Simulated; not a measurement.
# The perfect armchair graphene nanoribbon (N = 15, H edges), part 2 of 3

What gap, if any, does the armchair graphene nanoribbon (N = 15, H edges) have, and how does it change under strain?

DFT PBE, plane waves, PAW; relaxation of a wire's period (the session's first sound run).

So far. Step 2 (Relaxing the period): The cell's length comes to 4.286 Å with spin left out.

### 3. The perfect wire

This step: DFT PBE, plane waves, PAW; bands of a perfect wire.

At the relaxed period the bands are computed along the axis; those that cross an energy going forward count the channels that a perfect wire would open there.

The input, input.yaml:

```yaml
crystal:
  lattice:
    - [26.07, 0.0, 0.0]
    - [0.0, 7.0, 0.0]
    - [0.0, 0.0, 4.2862627982]
  atoms:
    - { symbol: C, position: [0.170135642, 0.5, 0.006751533] }
    - { symbol: C, position: [0.263515998, 0.5, 0.999916799] }
    - { symbol: C, position: [0.358209949, 0.5, 0.999620146] }
    - { symbol: C, position: [0.452779777, 0.5, 0.000252998] }
    - { symbol: C, position: [0.547220223, 0.5, 0.000252998] }
    - { symbol: C, position: [0.641790051, 0.5, 0.999620146] }
    - { symbol: C, position: [0.736484002, 0.5, 0.999916799] }
    - { symbol: C, position: [0.829864358, 0.5, 0.006751533] }
    - { symbol: C, position: [0.170135642, 0.5, 0.3265818] }
    - { symbol: C, position: [0.263515998, 0.5, 0.333416535] }
    - { symbol: C, position: [0.358209949, 0.5, 0.333713187] }
    - { symbol: C, position: [0.452779777, 0.5, 0.333080335] }
    - { symbol: C, position: [0.547220223, 0.5, 0.333080335] }
    - { symbol: C, position: [0.641790051, 0.5, 0.333713187] }
    - { symbol: C, position: [0.736484002, 0.5, 0.333416535] }
    - { symbol: C, position: [0.829864358, 0.5, 0.3265818] }
    - { symbol: H, position: [0.133390671, 0.5, 0.446646174] }
    - { symbol: H, position: [0.866609329, 0.5, 0.446646174] }
    - { symbol: C, position: [0.216322889, 0.5, 0.498790957] }
    - { symbol: C, position: [0.311015735, 0.5, 0.500603274] }
    - { symbol: C, position: [0.405412522, 0.5, 0.500146895] }
    - { symbol: C, position: [0.5, 0.5, 0.499749841] }
    - { symbol: C, position: [0.594587478, 0.5, 0.500146895] }
    - { symbol: C, position: [0.688984265, 0.5, 0.500603274] }
    - { symbol: C, position: [0.783677111, 0.5, 0.498790957] }
    - { symbol: C, position: [0.216322889, 0.5, 0.834542376] }
    - { symbol: C, position: [0.311015735, 0.5, 0.832730059] }
    - { symbol: C, position: [0.405412522, 0.5, 0.833186438] }
    - { symbol: C, position: [0.5, 0.5, 0.833583493] }
    - { symbol: C, position: [0.594587478, 0.5, 0.833186438] }
    - { symbol: C, position: [0.688984265, 0.5, 0.832730059] }
    - { symbol: C, position: [0.783677111, 0.5, 0.834542376] }
    - { symbol: H, position: [0.133390671, 0.5, 0.886687159] }
    - { symbol: H, position: [0.866609329, 0.5, 0.886687159] }
kpoints:
  mp_grid: { grid: [1, 1, 19] }
  band_path: { path: ["Γ", Z], npoints: 90 }
scf:
  occupations: { method: fermi_dirac, width: 0.05 }
hamiltonian:
  xc: pbe
output:
  dos: { e_range: [-5, 4] }
  write_potential: true
  write_density: true
  volumetric_format: npy
```

Started as:

```bash
dft run input.yaml --threads 4 --pin off --max-ram 16384MiB --backend cpu --events-out ev --progress --plain --runs-dir out
```

Numbers of over 12 decimals in the logs are rounded to 6 here.

What it wrote:

```text
[...]
Crystal: 34 atoms, lattice volume = 782.200 Å³
Basis set: ecut = 420 eV, 15323 PW (Γ)
Bands: 96, of which v1, the nominal top of the filled ones, is band 62 counted from 1 (61 counted from 0)
Symmetry: 8 space group operations
[...]
k-points: 10 of 19
[...]
SCF iter   1: F=—  HF=-7591.489154 eV  |F-HF|=—  |Δ(HF+E_count)|=         —  Δρ=2.67e-3  dr2=1.60e-1  ethr=1.77e-3  ⟨swp⟩=10.1  Hψ=5673  notcnv=0  defer=182
[...]
SCF iter   9: F=-7591.456062 eV  HF=-7591.456062 eV  |F-HF|=6.19e-8  |Δ(HF+E_count)|=   6.30e-7  Δρ=1.94e-6  dr2=3.03e-8  ethr=8.06e-11  ⟨swp⟩=26.9  Hψ=6986  notcnv=0
SCF 1 converged in 9 iterations: F = -7591.456062 eV  dr2 = 3.03e-8
[...]
NSCF: frozen V_eff on 91 k-points
WARN: The output density's exchange-correlation potential varies sharply where the density is thin. Do not read a vacuum level from v_tot or v_xc, or from such a field of the output density. On a cell that repeats whose density bears no net charge and no dipole along the vacuum's axis use v_es (v_loc + v_h of the components); under efield.dipole_correction with no amplitude use v_es + v_field, which holds any externa [...]
SCF converged after 9 iterations
Free energy (F): -7591.456062 eV
[...]
Internal energy: -7591.455593 eV  (E = F + TS)
E sigma→0 (E₀):  -7591.455827 eV
Entropy (-TS):   -0.000469 eV (-0.014 meV/atom)
Fermi energy:    -0.148574 eV
[...]
--- Band table (eV; the first three rows and the last of 10) ---
  k-point 0: bands = [... 58 lower, -1.7308, -1.1431, -0.8341, -0.3933, 0.0962, 0.5501, 0.7797, 1.2138, ... 30 higher]
  k-point 1: bands = [... 58 lower, -1.8435, -1.2887, -0.9097, -0.6697, 0.3688, 0.6131, 0.9313, 1.3473, ... 30 higher]
  k-point 2: bands = [... 58 lower, -1.8828, -1.6345, -1.1064, -1.1000, 0.7732, 0.7887, 1.2946, 1.5520, ... 30 higher]
  k-point 9: bands = [... 58 lower, -3.2696, -2.9207, -2.6910, -2.5299, 1.6182, 1.8566, 2.0975, 2.6644, ... 30 higher]
```

It took 1.7 min on 4 threads of Arm Neoverse V2, shared host; peak memory 3.8 GiB.

The column dr2 measures how far the density is from self-consistency, as an energy; F and HF (Harris–Foulkes) agree once it is small.

This step gave:

```yaml
energy_at_zero_smearing: -7591.4558 eV
band_gap: 0.4894 eV
```

The electronic bands at the labelled points (eV, zero at the Fermi level; v1 is the highest filled band, c1 the lowest empty one):

```csv
point,v4,v3,v2,v1,c1,c2,c3,c4
Γ,-1.58,-0.99,-0.69,-0.24,0.24,0.70,0.93,1.36
Z,-3.21,-2.72,-2.59,-2.38,1.76,2.06,2.18,2.93
```

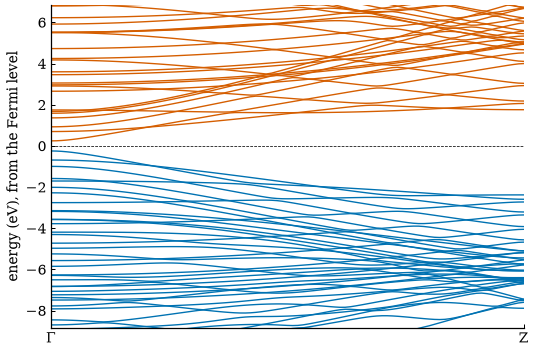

Electronic bands along the path; lines of filled and empty bands in two colours.

The gap is 0.489 eV, with spin left out.

On this path the gap is direct, 0.49 eV, with the valence top at Γ and the conduction bottom at Γ.

### 4. Strain along the wire, period over the relaxed period 0.96, k-mesh 1×1×15

This step: DFT PBE, plane waves, PAW; relaxation at a fixed period.

The period is set to 0.96 times the relaxed one and the atoms relax within it: strain changes bond lengths and angles, which shifts the bands against each other. Against the first PBE run of this kind, the mesh along the wire has 15 points against 19.

The cell differs from the one that the last finished run ended in (c 4.286 → 4.115 Å).

Changes to input.yaml since step 3:

```diff
@@ -4,3 +4,3 @@
     - [0.0, 7.0, 0.0]
-    - [0.0, 0.0, 4.2862627982]
+    - [0.0, 0.0, 4.1148122862]
   atoms:
@@ -41,3 +41,3 @@
 kpoints:
-  mp_grid: { grid: [1, 1, 19] }
+  mp_grid: { grid: [1, 1, 15] }
   band_path: { path: ["Γ", Z], npoints: 90 }
@@ -47,6 +47,6 @@
   xc: pbe
+relax:
+  max_steps: 40
+  f_tol: 0.02
 output:
-  dos: { e_range: [-5, 4] }
-  write_potential: true
-  write_density: true
-  volumetric_format: npy
+  stress: true
```

What it wrote:

```text
Warning: output.stress: scf.convergence.dr2_threshold = 1e-7 eV (the SCF's general default) is looser than the 3.4e-9 eV advised for a printed stress (1e-10 eV for each atom of the cell: 34). What an SCF threshold leaves in a stress goes as its square root, and in the free energy as the threshold itself, and one threshold admits the most on a small cell: [figures from the program's tests cut] Every solve of this run  [...]
[...]
Crystal: 34 atoms, lattice volume = 750.912 Å³
Basis set: ecut = 420 eV, 14669 PW (Γ), exchange–correlation on 360×96×60 points (8 copies of the dense FFT grid, shifted against one another)
Bands: 96, of which v1, the nominal top of the filled ones, is band 62 counted from 1 (61 counted from 0)
Symmetry: 8 space group operations
[...]
k-points: 8 of 15
[...]
SCF iter   1: F=—  HF=-7589.913966 eV  |F-HF|=—  |Δ(HF+E_count)|=         —  Δρ=2.44e-3  dr2=1.25e-1  ethr=1.77e-3  ⟨swp⟩=10.1  Hψ=4725  notcnv=0  defer=143
[...]
SCF iter   6: F=-7589.891739 eV  HF=-7589.891735 eV  |F-HF|=3.81e-6  |Δ(HF+E_count)|=   7.49e-5  Δρ=1.12e-5  dr2=9.02e-7  ethr=6.59e-9  ⟨swp⟩=4.0  Hψ=2250  notcnv=0
SCF 1 converged in 6 iterations: F = -7589.891739 eV  dr2 = 9.02e-7
[...]
relax step   1: F+E_penalty+E_count = -7589.89173866 eV  Δ(F+E_penalty+E_count) = +0.000e0 eV  max|allowed force component| = 1.649e0 eV/Å  Δτ_max = 0.0000 Å  (6 SCF iters, dr2 threshold 1.00e-5 eV, accepted)
[...]
SCF iter   5: F=-7590.061468 eV  HF=-7590.061500 eV  |F-HF|=3.26e-5  |Δ(HF+E_count)|=   8.15e-5  Δρ=5.88e-5  dr2=4.22e-5  ethr=8.06e-8  ⟨swp⟩=3.0  Hψ=2735  notcnv=0
SCF 2 converged in 5 iterations: F = -7590.061468 eV  dr2 = 4.22e-5
[...]
relax step   2: F+E_penalty+E_count = -7590.06146758 eV  Δ(F+E_penalty+E_count) = -1.697e-1 eV  max|allowed force component| = 3.910e-1 eV/Å  Δτ_max = 0.0613 Å  (5 SCF iters, dr2 threshold 1.00e-4 eV, accepted)
SCF iter   1: F=—  HF=-7590.096803 eV  |F-HF|=—  |Δ(HF+E_count)|=         —  Δρ=3.53e-3  dr2=4.29e-2  ethr=3.78e-4  ⟨swp⟩=3.6  Hψ=1613  notcnv=0  defer=216
[...]
SCF iter   5: F=-7590.085683 eV  HF=-7590.085690 eV  |F-HF|=7.07e-6  |Δ(HF+E_count)|=   1.80e-5  Δρ=2.71e-5  dr2=9.09e-6  ethr=7.71e-9  ⟨swp⟩=3.0  Hψ=2769  notcnv=0
SCF 3 converged in 5 iterations: F = -7590.085683 eV  dr2 = 9.09e-6
[...]
relax step   3: F+E_penalty+E_count = -7590.08568272 eV  Δ(F+E_penalty+E_count) = -2.422e-2 eV  max|allowed force component| = 6.897e-2 eV/Å  Δτ_max = 0.0272 Å  (5 SCF iters, dr2 threshold 9.56e-6 eV, accepted)
[...]
relax step   4: F+E_penalty+E_count = -7590.08583748 eV  Δ(F+E_penalty+E_count) = -1.548e-4 eV  max|allowed force component| = 6.298e-2 eV/Å  Δτ_max = 0.0069 Å  (6 SCF iters, accepted)
SCF iter   1: F=—  HF=-7590.085839 eV  |F-HF|=—  |Δ(HF+E_count)|=         —  Δρ=2.34e-4  dr2=2.06e-4  ethr=1.56e-6  ⟨swp⟩=2.0  Hψ=1399  notcnv=0  defer=216
[...]
SCF iter   5: F=-7590.086161 eV  HF=-7590.086161 eV  |F-HF|=4.91e-9  |Δ(HF+E_count)|=   1.20e-7  Δρ=1.28e-6  dr2=1.64e-8  ethr=8.06e-11  ⟨swp⟩=5.0  Hψ=2474  notcnv=0
SCF 5 converged in 5 iterations: F = -7590.086161 eV  dr2 = 1.64e-8
[...]
relax step   5: F+E_penalty+E_count = -7590.08616099 eV  Δ(F+E_penalty+E_count) = -3.235e-4 eV  max|allowed force component| = 4.354e-3 eV/Å  Δτ_max = 0.0029 Å  (5 SCF iters, accepted)
[...]
the search or the solves at the SCF's close seem to have found levels that the self-consistency loop had missed (the run counts 1). By its estimate they hold under 1e-12 electrons; where the run keeps them, the occupations were computed again with them
[...]
SCF converged after 5 iterations
Free energy (F): -7590.086161 eV
[...]
Internal energy: -7590.076965 eV  (E = F + TS)
E sigma→0 (E₀):  -7590.081563 eV
Entropy (-TS):   -0.009196 eV (-0.270 meV/atom)
Fermi energy:    0.134991 eV
[...]
--- Forces (eV/Å), atoms counted from 1 ---
  atom   1  C      0.00435388     0.00000000     0.00109534
  atom   2  C     -0.00077109    -0.00000000     0.00151210
  atom   3  C     -0.00133387    -0.00000000    -0.00431001
  atom   4  C      0.00269366    -0.00000000    -0.00057960
  atom   5  C     -0.00269366     0.00000000    -0.00057960
  atom   6  C      0.00133387    -0.00000000    -0.00431001
  atom   7  C      0.00077109     0.00000000     0.00151210
  atom   8  C     -0.00435388     0.00000000     0.00109534
  atom   9  C      0.00435388    -0.00000000    -0.00109534
  atom  10  C     -0.00077109    -0.00000000    -0.00151210
  atom  11  C     -0.00133387     0.00000000     0.00431001
  atom  12  C      0.00269366     0.00000000     0.00057960
  atom  13  C     -0.00269366     0.00000000     0.00057960
  atom  14  C      0.00133387     0.00000000     0.00431001
  atom  15  C      0.00077109     0.00000000    -0.00151210
  atom  16  C     -0.00435388    -0.00000000    -0.00109534
  atom  17  H     -0.00189334    -0.00000000     0.00033565
  atom  18  H      0.00189334    -0.00000000     0.00033565
  atom  19  C     -0.00266818    -0.00000000    -0.00367227
  atom  20  C      0.00263885    -0.00000000    -0.00221419
  atom  21  C     -0.00182167     0.00000000     0.00049571
  atom  22  C      0.00000000     0.00000000    -0.00434506
  atom  23  C      0.00182167    -0.00000000     0.00049571
  atom  24  C     -0.00263885    -0.00000000    -0.00221419
  atom  25  C      0.00266818    -0.00000000    -0.00367227
  atom  26  C     -0.00266818     0.00000000     0.00367227
  atom  27  C      0.00263885     0.00000000     0.00221419
  atom  28  C     -0.00182167     0.00000000    -0.00049571
  atom  29  C     -0.00000000    -0.00000000     0.00434506
  atom  30  C      0.00182167    -0.00000000    -0.00049571
  atom  31  C     -0.00263885     0.00000000     0.00221419
  atom  32  C      0.00266818     0.00000000     0.00367227
  atom  33  H     -0.00189334     0.00000000    -0.00033565
  atom  34  H      0.00189334     0.00000000    -0.00033565
  max |Σ_I F_I| component: 1.95e-18 eV/Å
--- Stress (GPa, compression-positive) ---
       -0.001042      -0.000000       0.000000
       -0.000000       0.128224       0.000000
        0.000000       0.000000      14.369503
  P = ⅓ Tr σ = 4.8322 GPa (48.322 kbar)
--- Band table (eV; the first three rows and the last of 8) ---
  k-point 0: bands = [... 58 lower, -1.2105, -0.8419, -0.6292, 0.1265, 0.1435, 0.9314, 1.0489, 1.4582, ... 30 higher]
  k-point 1: bands = [... 58 lower, -1.4379, -0.9361, -0.9097, -0.4595, 0.7133, 1.1050, 1.2197, 1.7043, ... 30 higher]
  k-point 2: bands = [... 58 lower, -1.9229, -1.4902, -1.1687, -1.0617, 1.2572, 1.2709, 1.7987, 1.9543, ... 30 higher]
  k-point 7: bands = [... 58 lower, -3.1764, -2.9173, -2.6456, -2.5222, 1.8299, 2.0408, 2.3232, 2.8290, ... 30 higher]
--- Relaxed structure (5 steps of the walk, 5 accepted, 0 SCFs on fresh bases) ---
  F+E_penalty+E_count = -7590.08616099 eV   max|allowed force component| = 4.354e-3 eV/Å
  atoms:
    - { symbol: C, position: [0.167031, 0.500000, 0.00298137] }
    - { symbol: C, position: [0.261589, 0.500000, 0.998179] }
    - { symbol: C, position: [0.357068, 0.500000, 0.998389] }
    - { symbol: C, position: [0.452358, 0.500000, -0.00137681] }
    - { symbol: C, position: [0.547642, 0.500000, -0.00137681] }
    - { symbol: C, position: [0.642932, 0.500000, 0.998389] }
    - { symbol: C, position: [0.738411, 0.500000, 0.998179] }
    - { symbol: C, position: [0.832969, 0.500000, 0.00298137] }
    - { symbol: C, position: [0.167031, 0.500000, 0.330352] }
    - { symbol: C, position: [0.261589, 0.500000, 0.335154] }
    - { symbol: C, position: [0.357068, 0.500000, 0.334944] }
    - { symbol: C, position: [0.452358, 0.500000, 0.334710] }
    - { symbol: C, position: [0.547642, 0.500000, 0.334710] }
    - { symbol: C, position: [0.642932, 0.500000, 0.334944] }
    - { symbol: C, position: [0.738411, 0.500000, 0.335154] }
    - { symbol: C, position: [0.832969, 0.500000, 0.330352] }
    - { symbol: H, position: [0.130729, 0.500000, 0.458227] }
    - { symbol: H, position: [0.869271, 0.500000, 0.458227] }
    - { symbol: C, position: [0.214062, 0.500000, 0.497306] }
    - { symbol: C, position: [0.309419, 0.500000, 0.498995] }
    - { symbol: C, position: [0.404659, 0.500000, 0.498454] }
    - { symbol: C, position: [0.5, 0.500000, 0.498492] }
    - { symbol: C, position: [0.595341, 0.500000, 0.498454] }
    - { symbol: C, position: [0.690581, 0.500000, 0.498995] }
    - { symbol: C, position: [0.785938, 0.500000, 0.497306] }
    - { symbol: C, position: [0.214062, 0.500000, 0.836028] }
    - { symbol: C, position: [0.309419, 0.500000, 0.834339] }
    - { symbol: C, position: [0.404659, 0.500000, 0.834879] }
    - { symbol: C, position: [0.5, 0.500000, 0.834841] }
    - { symbol: C, position: [0.595341, 0.500000, 0.834879] }
    - { symbol: C, position: [0.690581, 0.500000, 0.834339] }
    - { symbol: C, position: [0.785938, 0.500000, 0.836028] }
    - { symbol: H, position: [0.130729, 0.500000, 0.875107] }
    - { symbol: H, position: [0.869271, 0.500000, 0.875107] }
```

Run time: 2 min. Hardware: 4 threads; peak memory 3.7 GiB.

The steps of the relaxation:

```csv
step,energy less that of the first step (eV),largest force component (eV/Å)
1,0.0000,1.6495
2,-0.1697,0.3910
3,-0.1939,0.0690
4,-0.1941,0.0630
5,-0.1944,0.0044
```

The run keeps the 8 symmetry operations that it works with, so distortions that break them were not tested.

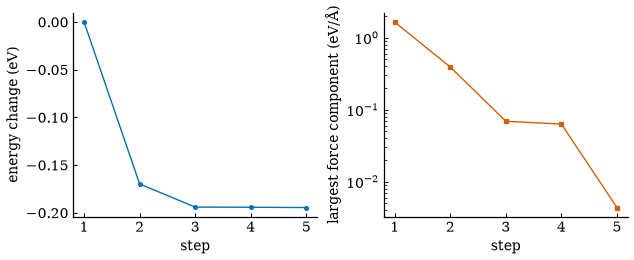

Energy and largest force along the relaxation.

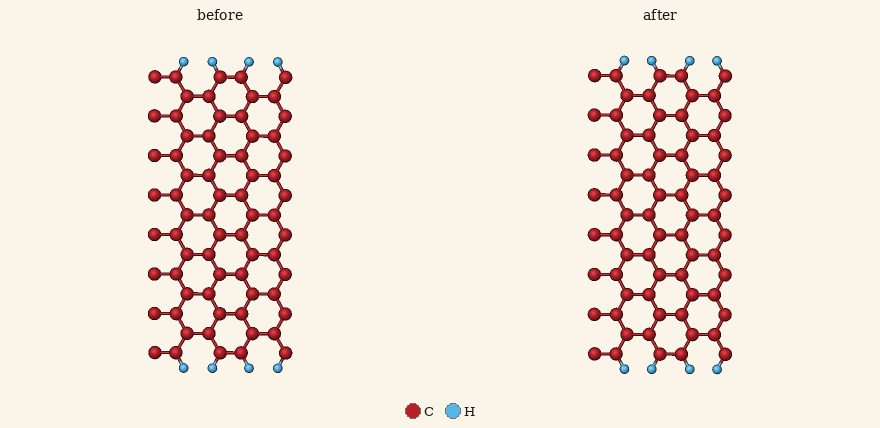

The structure before and after the relaxation, drawn at the same scale.

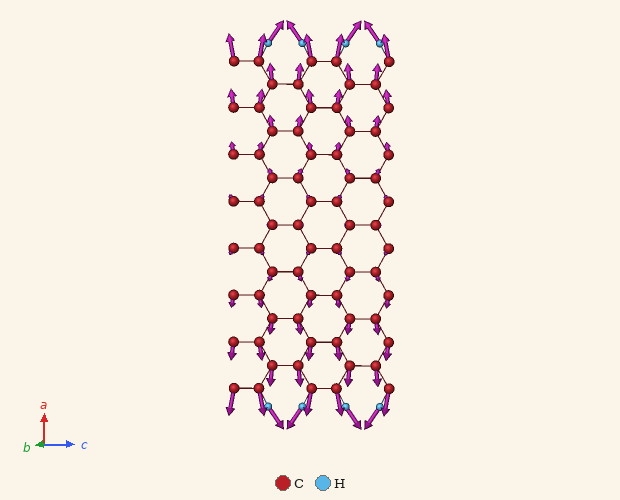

Displacements in the relaxation, exaggerated; the longest in the cell stands for 0.08 Å. 1×1×2 cells are drawn. Some periodic images of atoms are drawn too.

The atoms that moved most (Å):

```csv
atom,dx,dy,dz,length
H17,-0.069,0.000,0.048,0.084
H18,0.069,0.000,0.048,0.084
H33,-0.069,0.000,-0.048,0.084
H34,0.069,0.000,-0.048,0.084
C16,0.081,0.000,0.016,0.082
C9,-0.081,0.000,0.016,0.082
C8,0.081,0.000,-0.016,0.082
C1,-0.081,0.000,-0.016,0.082
```

Final coordinates:

```xyz
34
Lattice="26.0700 0.0000 0.0000 0.0000 7.0000 0.0000 0.0000 0.0000 4.1148" Properties=species:S:1:pos:R:3
C     4.3545    3.5000    0.0123
C     6.8196    3.5000    4.1073
C     9.3088    3.5000    4.1082
C    11.7930    3.5000   -0.0057
C    14.2770    3.5000   -0.0057
C    16.7612    3.5000    4.1082
C    19.2504    3.5000    4.1073
C    21.7155    3.5000    0.0123
C     4.3545    3.5000    1.3593
C     6.8196    3.5000    1.3791
C     9.3088    3.5000    1.3782
C    11.7930    3.5000    1.3773
C    14.2770    3.5000    1.3773
C    16.7612    3.5000    1.3782
C    19.2504    3.5000    1.3791
C    21.7155    3.5000    1.3593
H     3.4081    3.5000    1.8855
H    22.6619    3.5000    1.8855
C     5.5806    3.5000    2.0463
C     8.0666    3.5000    2.0533
C    10.5495    3.5000    2.0510
C    13.0350    3.5000    2.0512
C    15.5205    3.5000    2.0510
C    18.0034    3.5000    2.0533
C    20.4894    3.5000    2.0463
C     5.5806    3.5000    3.4401
C     8.0666    3.5000    3.4331
C    10.5495    3.5000    3.4354
C    13.0350    3.5000    3.4352
C    15.5205    3.5000    3.4354
C    18.0034    3.5000    3.4331
C    20.4894    3.5000    3.4401
H     3.4081    3.5000    3.6009
H    22.6619    3.5000    3.6009
```

Numbers from this step:

```yaml
energy_at_zero_smearing: -7590.0816 eV
band_gap: 0.01706 eV
```

Electronic bands along the path, in eV, zero at the Fermi level; # counts the bands kept:

```csv
point,#33,#34,#35,#36,#37,#38,#39,#40
Γ,-1.35,-0.98,-0.76,-0.01,0.01,0.80,0.91,1.32
Z,-3.46,-2.97,-2.87,-2.65,1.68,2.01,2.06,2.89
```

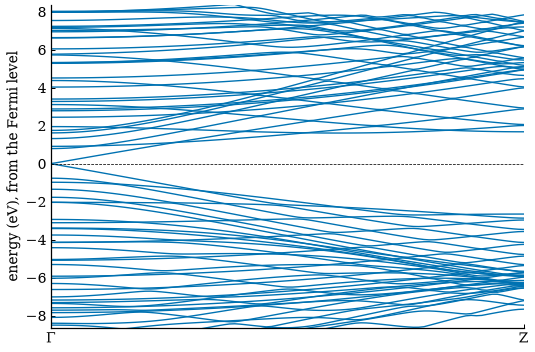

Electronic bands along the path.

The gap is 0.0171 eV, against 0.489 eV under PBE at the relaxed period.

[end of part 2 of 3]

[Logs are printed without paths, hosts, clocks, repeated set-up lines and the standing remarks that a program may print on its own settings, such as how far it seeks lower states.]

[Hosts, paths, dates, database ids (printed as entryN), source tags and the programs' standing remarks are cut or masked in the printed files.]
